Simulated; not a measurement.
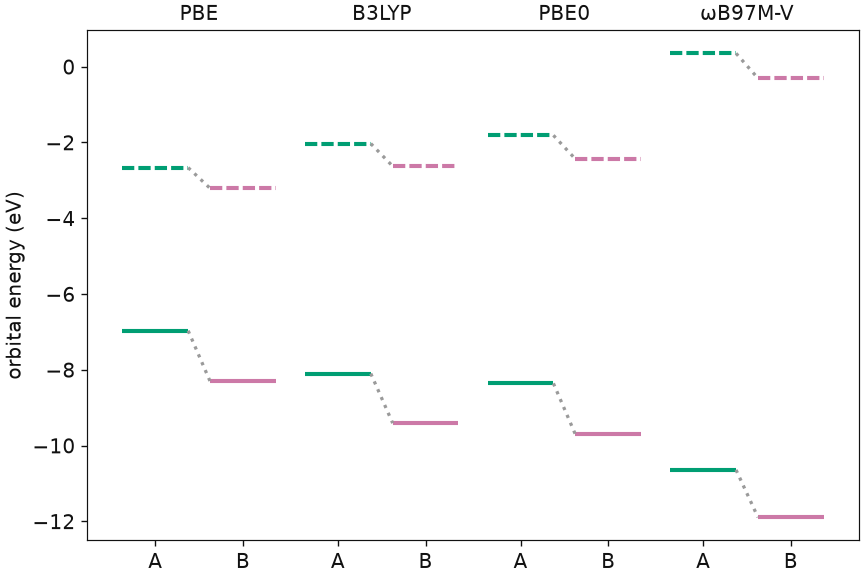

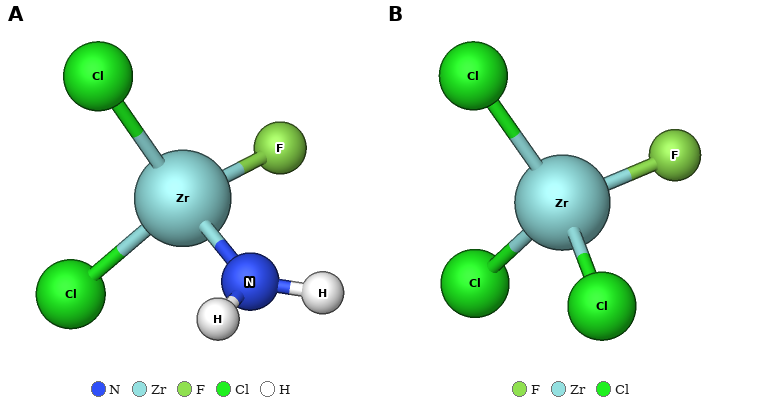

One change: A, ZrNH₂Cl₂F (SMILES [NH2][Zr]([F])([Cl])[Cl]), becomes B, ZrCl₃F (SMILES [F][Zr]([Cl])([Cl])[Cl]). NH₂ on Zr is replaced by Cl. HOMO (solid) and LUMO (dashed) computed in def2-TZVPP at PBE0-D4/def2-TZVP geometries, both minima by their frequencies, gas phase. Empty levels above zero depend strongly on the basis.

### What does the change do to HOMO and LUMO?

PBE: the HOMO falls by 1.34 eV, the LUMO falls by 0.55 eV, and the separation goes from 4.30 to 5.09 eV. B3LYP: the HOMO falls by 1.31 eV, the LUMO falls by 0.60 eV, and the separation goes from 6.07 to 6.78 eV. PBE0: the HOMO falls by 1.34 eV, the LUMO falls by 0.62 eV, and the separation goes from 6.55 to 7.27 eV. ωB97M-V: the HOMO falls by 1.25 eV, the LUMO falls by 0.66 eV, and the separation goes from 11.00 to 11.59 eV.

### Do the functionals agree on the effect?

They agree on the direction for both levels; the HOMO shift lies between −1.34 and −1.25 eV and the LUMO shift between −0.66 and −0.55 eV, while the separations themselves differ by up to 6.7 eV between functionals.

Note: core potentials past krypton.
